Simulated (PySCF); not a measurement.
## Electronic structure of C3H6Cl2GaN (SMILES CC#[C][Ga-]([NH3+])([Cl])[Cl]) in real space

The calculation's input:

```
{"job": {"kind": "uv", "xc": "PBE0", "basis": "def2-SVPD", "nstates": 8, "ntriplets": 3}, "charge": 0, "multiplicity": 1}
C     -3.003852    -0.792970    -0.022744
C     -1.695802    -0.180600     0.076239
C     -0.581689     0.286151     0.146534
Ga     1.078523     1.301187     0.322749
N      2.550562    -0.351038    -0.023408
Cl     1.670111     1.847196     2.260793
Cl     1.617456     2.542326    -1.281132
H     -3.718637    -0.071064    -0.416291
H     -2.966780    -1.652235    -0.691834
H     -3.337291    -1.119983     0.961715
H      2.456327    -1.084286     0.676558
H      2.436673    -0.763264    -0.947267
H      3.490009     0.039067     0.041767
```

Command:

```sh
OMP_NUM_THREADS=1 python probes_run.py task.json out
```

Geometry: GFN2-xTB.

Theory: PySCF 2.14.0, PBE0/def2-SVPD, SCF density, gas phase.

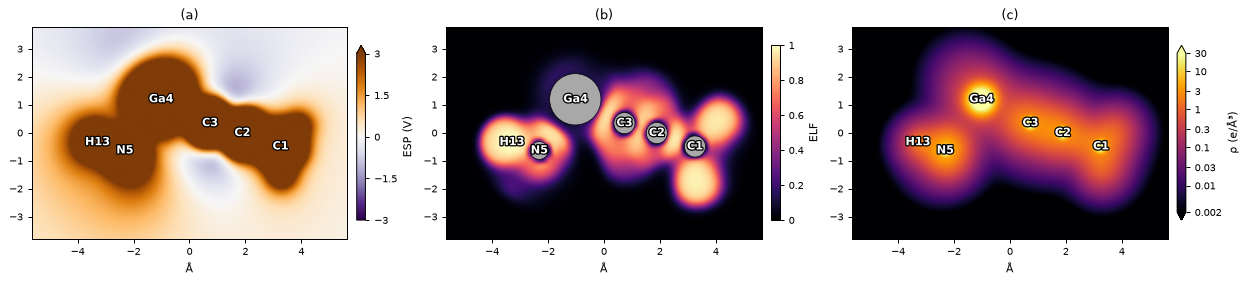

Figure 1. (a) molecular electrostatic potential; (b) electron localisation function; (c) total electron density on the plane of atoms Ga4, N5 and H13. Grey discs cover the atomic cores in the ELF map.

Describe what can be read from this map.

- The section cuts through C, Ga, N and H sites.
- C–C (1.21 Å): ρ at the midpoint is about 2.7 e/Å³; the ELF peaks at about 0.85 between the atoms: a multiple bond.
- C–Ga (1.95 Å): the density is about 0.77 e/Å³ at the midpoint; the ELF peaks at about 0.95 in the valence shell of C, 0.7 Å from its nucleus, and is about 0.55 at the midpoint.
- Ga–N (2.24 Å): ρ at the midpoint is about 0.39 e/Å³; the ELF peaks at about 0.95 in the valence shell of N, 0.7 Å from its nucleus, and is about 0.30 at the midpoint.
- N–H (1.02 Å): ρ at the midpoint is about 2.8 e/Å³; the ELF climbs to about 1 towards the hydrogen, as it does in any bond to H: an ordinary covalent bond to hydrogen.
- In this plane, outside the dense part of the molecule, the potential is most negative (−1.1 V) near C3.

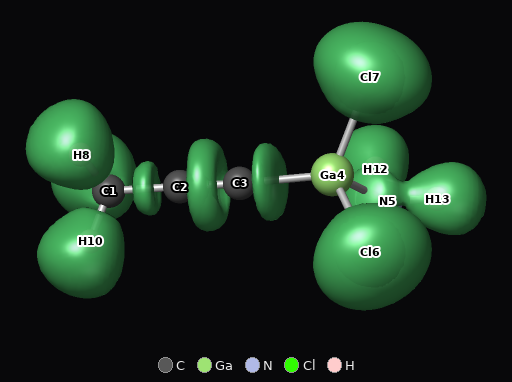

Figure 2. Isosurface of the electron localisation function at 0.8 (green), seen from one side. Core shells and regions of very low density are left out.

Where are the electrons localised?

The ELF exceeds this value in two regions between bonded C–C atoms (shared pairs), three regions around hydrogen nuclei, one lobe of the valence shell of C pointing towards Ga (polar bonds), two regions wrapped around Cl (the valence shell of each) and one joined region spread over several atoms (H, N), in which their bonds and any lone pairs are merged.

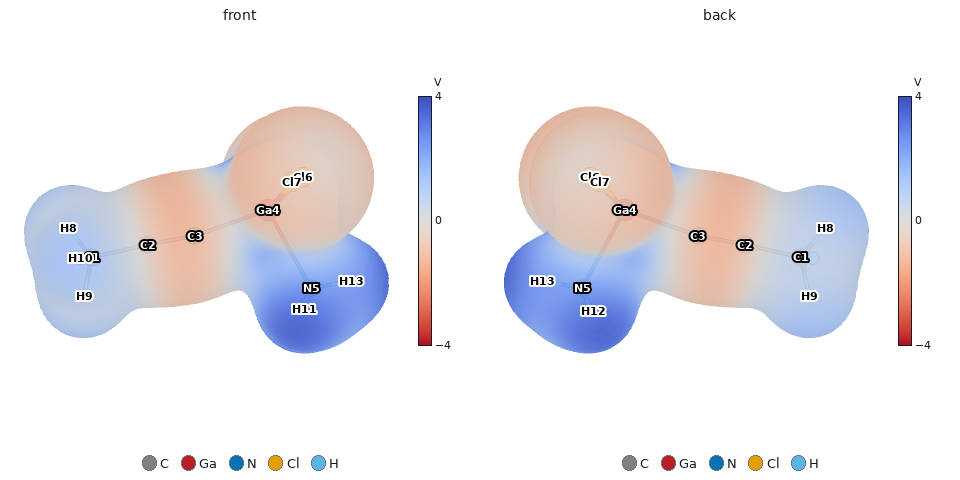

Figure 3. The molecular electrostatic potential painted on the density surface at 0.004 e/bohr³, seen from the front and from behind; the colour scale runs from red (negative) to blue (positive).

Where is the surface potential most negative and most positive?

The most negative region (about −1.2 V, or −28 kcal/mol for a unit charge) lies over C2 and C3, the most positive (about +3.4 V, or +78 kcal/mol for a unit charge) over H11, H12 and H13.

Cost: the TDDFT PBE0/def2-SVPD run behind this (13 atoms in its input) needed 91 s on one thread of Arm Neoverse N1, with a peak memory of 0.86 GiB. The host was shared with other jobs.
